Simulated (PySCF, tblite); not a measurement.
# C₄H₁₁GaSSi: geometry, infrared bands and NMR shifts

What infrared bands and NMR shifts should C₄H₁₁GaSSi (`C=[C](C)[GaH][CH2]S[SiH3]`) show?

Computed with tblite 0.8.0 and PySCF 2.14.0, with density-fitted response routines of our own, on a single molecule in the gas phase. Atoms count from 0, in the outputs and in this text.

## Step 1: The molecule as given

18 atoms, charge 0, multiplicity 1; geometry from: force field or distance geometry start.

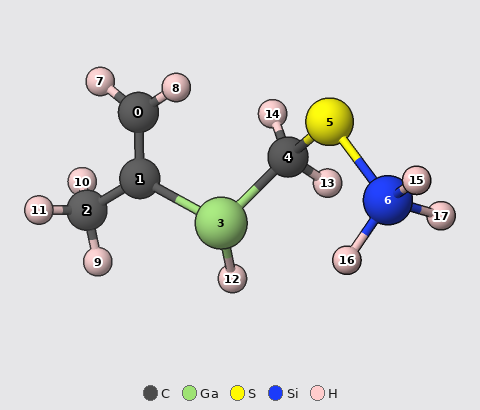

As it starts; carbon dark grey, gallium green, sulfur yellow, silicon blue, hydrogen pink, atoms numbered; sticks join atoms by distance.

## Step 2: Relaxing the molecule with GFN2-xTB

The job: settings as JSON, then the geometry in Å.

```
{"job": {"kind": "relax", "xc": "GFN2-xTB", "basis": "xTB"}, "charge": 0, "multiplicity": 1}
C     -2.050100     0.006700     1.212400
C     -1.977600    -0.523000    -0.016500
C     -3.222000    -0.788600    -0.726400
Ga     0.006500    -0.876800    -0.650900
C      1.043400     0.412900     0.268900
S      2.427600     0.117500     1.383600
Si     4.012400    -0.700900     0.181300
H     -2.994800     0.263500     1.689700
H     -1.155400     0.206300     1.765900
H     -3.063400    -1.012600    -1.773800
H     -3.845600     0.139500    -0.639400
H     -3.764700    -1.664500    -0.294000
H     -0.315300    -0.427400    -2.208600
H      1.448900     1.006900    -0.618200
H      0.377700     1.142600     0.799200
H      5.135800    -1.175200     1.013200
H      3.472400    -1.768400    -0.670600
H      4.455600     0.382900    -0.727600
```

Started as:

```sh
OMP_NUM_THREADS=1 python probes_run.py task.json out
```

This one command runs all jobs of the session in turn.

Log:

```text
step      E/eV     max force
  0    -550.83077    3.181
  1    -551.14105    1.950
  2    -551.31687    1.257
  3    -551.41970    0.888
  4    -551.51301    0.951
  5    -551.58154    0.966
  6    -551.65864    0.693
  7    -551.71176    0.721
  8    -551.75590    0.676
  9    -551.78221    0.376
 10    -551.80091    0.473
 11    -551.81980    0.378
 12    -551.83460    0.264
 13    -551.84782    0.342
 14    -551.86302    0.333
 15    -551.88212    0.495
 16    -551.90305    0.524
 17    -551.92402    0.370
 18    -551.94311    0.333
 19    -551.96084    0.332
 20    -551.97926    0.343
 21    -551.99628    0.362
 22    -552.00929    0.255
 23    -552.02058    0.239
 24    -552.03165    0.236
 25    -552.04269    0.356
 26    -552.05375    0.346
 27    -552.06226    0.268
 28    -552.06858    0.187
 29    -552.07245    0.146
 30    -552.07612    0.138
 31    -552.07869    0.120
 32    -552.08236    0.107
 33    -552.08479    0.122
 34    -552.08680    0.107
 35    -552.08859    0.100
 36    -552.09021    0.099
 37    -552.09170    0.082
 38    -552.09330    0.083
 39    -552.09493    0.088
 40    -552.09656    0.107
 41    -552.09841    0.102
 42    -552.10090    0.107
 43    -552.10486    0.138
 44    -552.11144    0.192
 45    -552.12198    0.327
 46    -552.12657    0.453
 47    -552.13828    0.328
 48    -552.15236    0.321
 49    -552.16573    0.231
 50    -552.18002    0.230
 51    -552.19380    0.379
 52    -552.20480    0.270
 53    -552.21000    0.176
 54    -552.21470    0.117
 55    -552.21663    0.113
 56    -552.21829    0.103
 57    -552.21999    0.086
 58    -552.22177    0.074
 59    -552.22305    0.069
 60    -552.22407    0.078
 61    -552.22529    0.083
 62    -552.22716    0.122
 63    -552.22963    0.144
 64    -552.23199    0.117
 65    -552.23355    0.075
 66    -552.23457    0.069
 67    -552.23569    0.067
 68    -552.23721    0.083
 69    -552.23893    0.090
 70    -552.24068    0.100
 71    -552.24267    0.110
 72    -552.24528    0.123
 73    -552.24851    0.137
 74    -552.25168    0.131
 75    -552.25394    0.106
 76    -552.25536    0.087
 77    -552.25658    0.083
 78    -552.25788    0.081
 79    -552.25899    0.090
 80    -552.25980    0.095
 81    -552.26044    0.076
 82    -552.26120    0.086
 83    -552.26233    0.105
 84    -552.26400    0.128
 85    -552.26540    0.111
 86    -552.26641    0.066
 87    -552.26712    0.071
 88    -552.26791    0.099
 89    -552.26893    0.116
 90    -552.27036    0.117
 91    -552.27192    0.087
 92    -552.27326    0.067
 93    -552.27405    0.078
 94    -552.27468    0.062
 95    -552.27532    0.063
 96    -552.27611    0.059
 97    -552.27689    0.074
 98    -552.27766    0.077
 99    -552.27829    0.048
100    -552.27879    0.055
101    -552.27923    0.054
102    -552.27980    0.053
103    -552.28062    0.052
104    -552.28123    0.055
105    -552.28184    0.051
106    -552.28235    0.050
107    -552.28292    0.053
108    -552.28358    0.068
109    -552.28432    0.060
110    -552.28497    0.048
111    -552.28546    0.054
112    -552.28590    0.050
113    -552.28633    0.052
114    -552.28675    0.054
115    -552.28709    0.059
116    -552.28747    0.049
117    -552.28779    0.039
118    -552.28799    0.030
119    -552.28817    0.027
120    -552.28831    0.024
121    -552.28844    0.022
122    -552.28856    0.022
123    -552.28869    0.025
124    -552.28883    0.027
125    -552.28900    0.031
126    -552.28918    0.035
127    -552.28935    0.031
128    -552.28951    0.035
129    -552.28967    0.027
130    -552.28984    0.028
131    -552.29006    0.035
132    -552.29026    0.041
133    -552.29058    0.042
134    -552.29096    0.046
135    -552.29149    0.055
136    -552.29219    0.066
137    -552.29307    0.069
138    -552.29377    0.137
139    -552.29452    0.088
140    -552.29560    0.061
141    -552.29637    0.044
142    -552.29714    0.044
143    -552.29764    0.040
144    -552.29806    0.043
145    -552.29836    0.045
146    -552.29873    0.042
147    -552.29906    0.039
148    -552.29955    0.046
149    -552.30017    0.055
150    -552.30085    0.062
151    -552.30127    0.040
152    -552.30144    0.033
153    -552.30153    0.022
154    -552.30162    0.025
155    -552.30175    0.037
156    -552.30196    0.045
157    -552.30215    0.040
158    -552.30236    0.031
159    -552.30253    0.030
160    -552.30266    0.022
161    -552.30275    0.022
162    -552.30281    0.022
163    -552.30286    0.016
164    -552.30291    0.018
165    -552.30297    0.017
166    -552.30305    0.026
167    -552.30312    0.028
168    -552.30320    0.020
169    -552.30325    0.014
170    -552.30330    0.012
171    -552.30333    0.013
172    -552.30336    0.012
173    -552.30339    0.013
174    -552.30342    0.015
175    -552.30345    0.013
176    -552.30349    0.013
177    -552.30353    0.017
178    -552.30355    0.017
179    -552.30358    0.013
180    -552.30360    0.011
181    -552.30361    0.010
```

Along the way: (not every step is listed)

```
step  energy from step 0 (eV)  largest force (eV/Å)
   0                   0.0000                3.1808
   1                  -0.3103                1.9502
   2                  -0.4861                1.2570
   3                  -0.5889                0.8882
   4                  -0.6822                0.9510
   5                  -0.7508                0.9657
   6                  -0.8279                0.6935
   7                  -0.8810                0.7212
   8                  -0.9251                0.6763
  24                  -1.2009                0.2357
  40                  -1.2658                0.1067
  56                  -1.3875                0.1033
  72                  -1.4145                0.1233
  88                  -1.4371                0.0990
 104                  -1.4505                0.0548
 120                  -1.4575                0.0241
 136                  -1.4614                0.0664
 152                  -1.4707                0.0333
 168                  -1.4724                0.0201
 176                  -1.4727                0.0135
 177                  -1.4728                0.0170
 178                  -1.4728                0.0171
 179                  -1.4728                0.0130
 180                  -1.4728                0.0109
 181                  -1.4728                0.0097
```

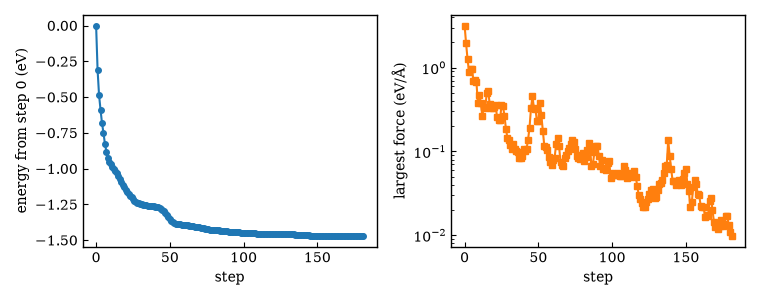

Energy and force, step by step.

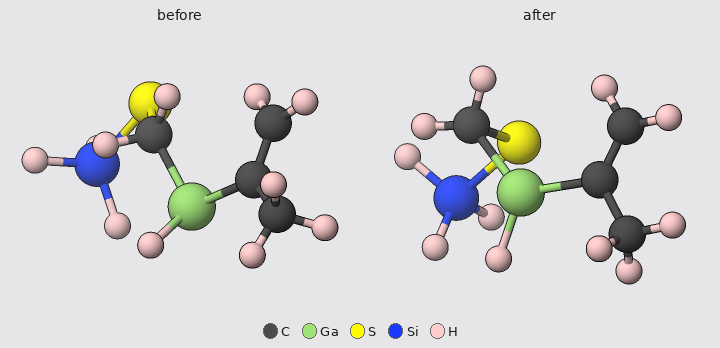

The geometry before (left) and after (right).

Distances of close pairs at the start and the end, largest changes first:

```
   bond  before (Å)  after (Å)  change (Å)
 Ga3–S5       3.315      2.528      -0.787
 Ga3–C4       1.893      2.013      +0.120
 C1–Ga3       2.113      2.016      -0.097
  C4–S5       1.802      1.884      +0.082
Ga3–H12       1.653      1.578      -0.075
 C4–H13       1.142      1.091      -0.051
  C1–C2       1.457      1.502      +0.045
 C2–H10       1.122      1.093      -0.028
```

The final coordinates are the input of the step that follows.

## Step 3: Harmonic vibrations with GFN2-xTB

The job: settings as JSON, then the geometry in Å.

```
{"job": {"kind": "ir", "xc": "GFN2-xTB", "basis": "xTB"}, "charge": 0, "multiplicity": 1}
C     -2.207337     0.140051     1.384536
C     -1.911873    -0.347148     0.185726
C     -2.862638    -1.191571    -0.614316
Ga    -0.101286    -0.013980    -0.636521
C      1.260050     1.240957     0.154423
S      1.762534    -0.343648     1.040019
Si     3.409707    -0.920950    -0.228229
H     -3.156552    -0.035584     1.875440
H     -1.494148     0.743596     1.933992
H     -2.364698    -2.115683    -0.921199
H     -3.148554    -0.659187    -1.525161
H     -3.761461    -1.439172    -0.049816
H      0.308061    -0.850570    -1.910281
H      2.145064     1.655117    -0.330231
H      0.943004     1.923000     0.947590
H      3.806915    -2.200002     0.335707
H      2.979664    -0.992259    -1.624367
H      4.384786     0.148590    -0.028970
```

Log:

```text
mode    cm-1     km/mol
  1      12.8      0.01
  2      43.3      0.43
  3      60.3      1.26
  4      77.9      1.30
  5      82.5      0.26
  6     107.0      2.83
  7     149.8     18.07
  8     180.3     16.82
  9     210.2      2.46
 10     279.8      0.99
 11     283.5      8.87
 12     391.8     99.88
 13     474.8     69.49
 14     487.0     58.73
 15     494.9     39.39
 16     524.1     39.71
 17     536.9     21.45
 18     570.5     62.24
 19     619.4    229.24
 20     637.0     35.56
 21     672.6      1.71
 22     714.4    148.21
 23     756.8    345.55
 24     769.9    243.46
 25     893.1     25.93
 26     939.8      4.74
 27     986.0      9.52
 28     989.3      2.90
 29    1027.0      1.58
 30    1037.6      4.20
 31    1159.8     23.61
 32    1382.7      3.61
 33    1394.5      1.62
 34    1405.0      1.23
 35    1460.1      7.70
 36    1467.4      1.86
 37    1566.6    492.00
 38    1663.7      1.11
 39    2259.0    185.71
 40    2285.9    156.06
 41    2356.6    193.78
 42    2932.4     10.12
 43    2943.8     29.09
 44    2948.9     24.31
 45    2965.5     15.64
 46    2999.0     45.65
 47    3014.7     25.06
 48    3036.2    101.21
```

Which atoms move in the most intense modes:

```
cm⁻¹  km/mol                         atoms
 619   229.2                      H12 74 %
 714   148.2  H15 59 %, H17 20 %, H16 16 %
 757   345.6  H15 34 %, H17 32 %, H16 26 %
 770   243.5            H16 47 %, H17 46 %
1567   492.0                      H12 97 %
2259   185.7                      H16 95 %
2286   156.1                      H17 95 %
2357   193.8                      H15 96 %
```

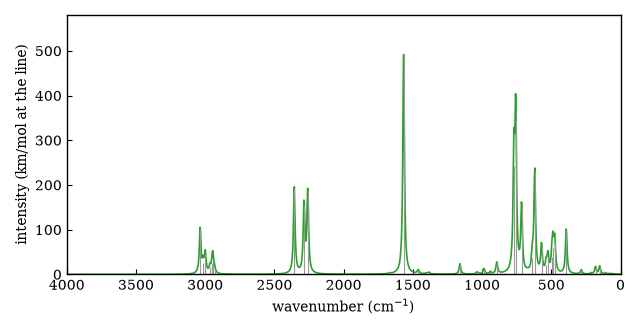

The infrared spectrum from these modes, unscaled. Lines are broadened to a width of 14 cm⁻¹ (Lorentzian).

## Step 4: NMR shieldings: PBE0/pcSseg-1

Settings changed since step 3:

```diff
@@ -1,2 +1,2 @@
-{"job": {"kind": "ir", "xc": "GFN2-xTB", "basis": "xTB"}, "charge": 0, "multiplicity": 1}
+{"job": {"kind": "nmr", "xc": "PBE0", "basis": "pcSseg-1"}, "charge": 0, "multiplicity": 1}
 C     -2.207337     0.140051     1.384536
```

Method: GIAO PBE0/pcSseg-1 NMR shielding, non-relativistic, gas phase.

Log:

```text
coarse grid: 68056 points
cycle   1  E = -2770.4893648690  dE = -1.267e-01  |g| = 1.009e+00  |ddm| = 3.941e+00
cycle   2  E = -2770.4286227325  dE =  6.074e-02  |g| = 1.182e+00  |ddm| = 1.245e+00
cycle   3  E = -2770.5914476592  dE = -1.628e-01  |g| = 8.618e-02  |ddm| = 8.012e-01
cycle   4  E = -2770.5925745894  dE = -1.127e-03  |g| = 2.663e-02  |ddm| = 1.017e-01
cycle   5  E = -2770.5927458887  dE = -1.713e-04  |g| = 8.007e-03  |ddm| = 3.005e-02
cycle   6  E = -2770.5927599562  dE = -1.407e-05  |g| = 2.964e-03  |ddm| = 9.252e-03
cycle   7  E = -2770.5927623040  dE = -2.348e-06  |g| = 7.449e-04  |ddm| = 3.436e-03
final grid: 140888 points
cycle   8  E = -2770.5928300368  dE =  1.144e-07  |g| = 1.109e-03  |ddm| = 2.416e-03
cycle   9  E = -2770.5928293893  dE =  6.476e-07  |g| = 1.918e-03  |ddm| = 2.407e-03
cycle  10  E = -2770.5928303505  dE = -9.613e-07  |g| = 1.460e-04  |ddm| = 1.581e-03
cycle  11  E = -2770.5928303558  dE = -5.254e-09  |g| = 1.417e-05  |ddm| = 1.219e-04
cycle  12  E = -2770.5928303559  dE = -5.593e-11  |g| = 4.490e-06  |ddm| = 1.840e-05
converged SCF energy = -2770.5928303559

GIAO shielding tensors (ppm)
atom      isotropic    diamagn.    paramagn.     s11        s22        s33       span
  0 C       55.386     254.857    -199.470    -57.790     79.915    144.034    201.825
  1 C       26.200     264.921    -238.721    -84.895     -0.654    164.148    249.043
  2 C      155.910     245.816     -89.906    140.929    142.472    184.328     43.400
  3 Ga    1516.474    2639.874   -1123.400   1305.767   1382.040   1861.615    555.848
  4 C      174.351     258.451     -84.101    149.824    172.758    200.470     50.645
  5 S      817.470    1060.121    -242.651    667.832    836.360    948.219    280.386
  6 Si     392.886     880.045    -487.159    345.121    379.257    454.279    109.158
  7 H       25.587      30.504      -4.917     22.780     24.725     29.256      6.476
  8 H       26.216      34.315      -8.099     22.588     23.939     32.121      9.533
  9 H       29.166      29.296      -0.130     24.616     29.285     33.597      8.981
 10 H       29.389      28.347       1.041     25.394     27.937     34.835      9.440
 11 H       29.622      28.245       1.377     26.082     27.716     35.067      8.984
 12 H       26.955      30.665      -3.710     19.573     23.730     37.561     17.988
 13 H       30.109      33.580      -3.471     24.105     27.911     38.310     14.205
 14 H       29.485      33.455      -3.970     24.510     25.510     38.434     13.924
 15 H       27.109      28.856      -1.747     23.046     24.198     34.082     11.036
 16 H       27.170      29.392      -2.222     22.054     27.441     32.014      9.961
 17 H       27.179      28.995      -1.817     22.646     25.168     33.722     11.075
```

Wall time 74 s (1 thread of Arm Neoverse N1, shared host); peak memory 0.9 GiB.

The references, computed at this level on geometries of the same kind, shield at (ppm): 1H TMS 31.72, 13C TMS 186.9, 29Si TMS 349.2, 33S CS2 504. Their shielding less the atom's gives the shift. The references are single molecules in the gas phase. Atoms listed in one row are averaged.

```
        atoms                                environment  σ (ppm)  δ (ppm)
           C1            fully substituted alkene carbon     26.2    160.7
           C0                       terminal =CH2 carbon     55.4    131.5
           C2                      allylic methyl carbon    155.9     31.0
           C4                 sp3 CH2 bonded to Ga and S    174.4     12.6
           H7         hydrogen on a terminal =CH2 carbon    25.59     6.13
           H8         hydrogen on a terminal =CH2 carbon    26.22     5.50
          H12                                               26.95     4.76
H15, H16, H17          hydrogen on a silicon bonded to S    27.15     4.56
 H9, H10, H11       hydrogen on an allylic methyl carbon    29.39     2.32
     H13, H14  hydrogen on an sp3 CH2 bonded to Ga and S    29.80     1.92
          Ga3                                                1516        –
           S5                                                 817     -314
          Si6                   silicon bonded to S, 3 H    392.9    -43.7
```

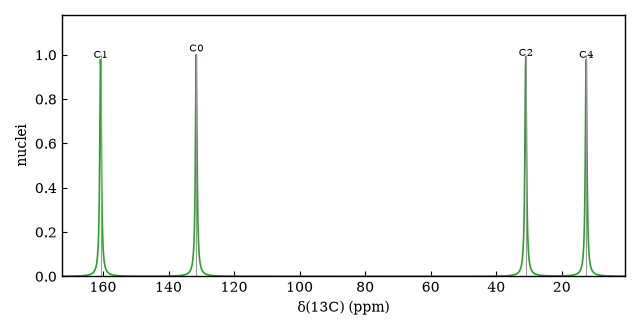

13C lines at the computed shifts, without couplings. Lines are broadened to a width of 0.59 ppm (Lorentzian).

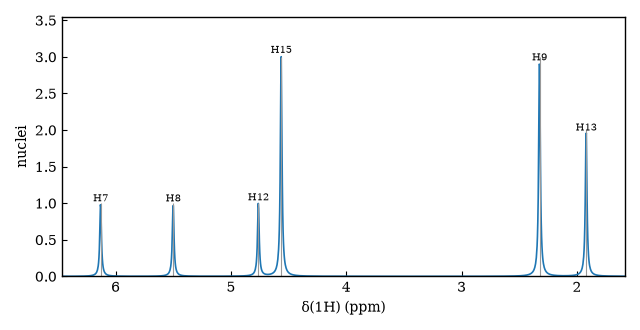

1H lines at the computed shifts, without couplings. Lines are broadened to a width of 0.02 ppm (Lorentzian).

Charges from the same density, by scheme (e):

```
atoms  Mulliken    IAO  Hirshfeld  ESP fit
   C0     -0.10  -0.30      -0.12    -0.69
   C1     -0.68  -0.22      -0.11     0.15
   C2     -0.18  -0.41      -0.12    -0.37
  Ga3      0.77   0.50       0.33     0.45
   C4     -0.62  -0.60      -0.19    -0.59
   S5     -0.30  -0.09      -0.04    -0.20
  Si6      0.47   0.56       0.31     0.34
```

Mulliken charges:

C0 -0.10; C1 -0.68; C2 -0.18; Ga3 0.77; C4 -0.62; S5 -0.30; Si6 0.47; H7 0.10; H8 0.10; H9 0.13; H10 0.12; H11 0.11; H12 -0.10; H13 0.17; H14 0.17; H15 -0.06; H16 -0.04; H17 -0.06

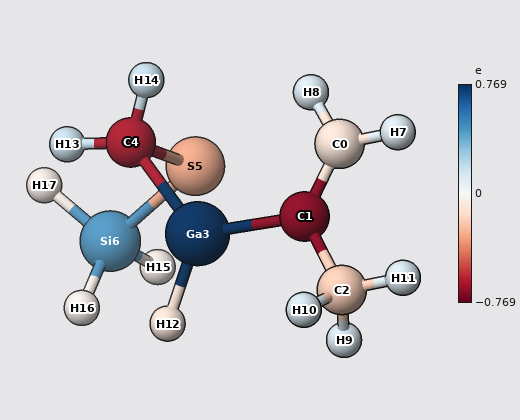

Mulliken charges, as colours on the atoms.

Mayer bond orders: C0–C1 1.96, C1–C2 1.05, C1–Ga3 0.74, Ga3–C4 0.72, C4–S5 0.90, S5–Si6 0.88.

## Step 5: Results

| quantity | value |
| --- | --- |
| strongest single infrared mode (GFN2-xTB) | 1567 cm⁻¹, 492 km/mol |
| zero-point energy (GFN2-xTB) | 77.6 kcal/mol |
| 13C shifts against TMS (PBE0/pcSseg-1) | 160.7, 131.5, 31.0, 12.6 ppm |
| 1H shifts against TMS (PBE0/pcSseg-1, means over atoms taken as alike) | 6.13, 5.50, 4.76, 4.56, 2.32, 1.92 ppm |
| 33S shifts against CS2 (PBE0/pcSseg-1) | -314 ppm |
| 29Si shifts against TMS (PBE0/pcSseg-1) | -43.7 ppm |
| shieldings of Ga (PBE0/pcSseg-1) | Ga3 1516.5 ppm |

What this shows: Over 181 steps the energy fell by 1.473 eV; of the close pairs, Ga3–S5 changed most, 3.315 to 2.528 Å. No mode is imaginary among the 48: a minimum at this level. The strongest single mode, at 1567 cm⁻¹, moves mainly H12. Unscaled tight-binding wavenumbers are off by several per cent, some by more. Its intensities can rank the bands wrongly. C1 (fully substituted alkene carbon) lies farthest downfield among carbon, at 160.7 ppm; as expected for a trigonal carbon in a double bond. At PBE0/pcSseg-1: The widest tensor belongs to Ga3: span 556 ppm, with a paramagnetic part of -1123 ppm. Spin-orbit coupling is left out, which matters for shieldings and couplings at and beside the heavy atoms.
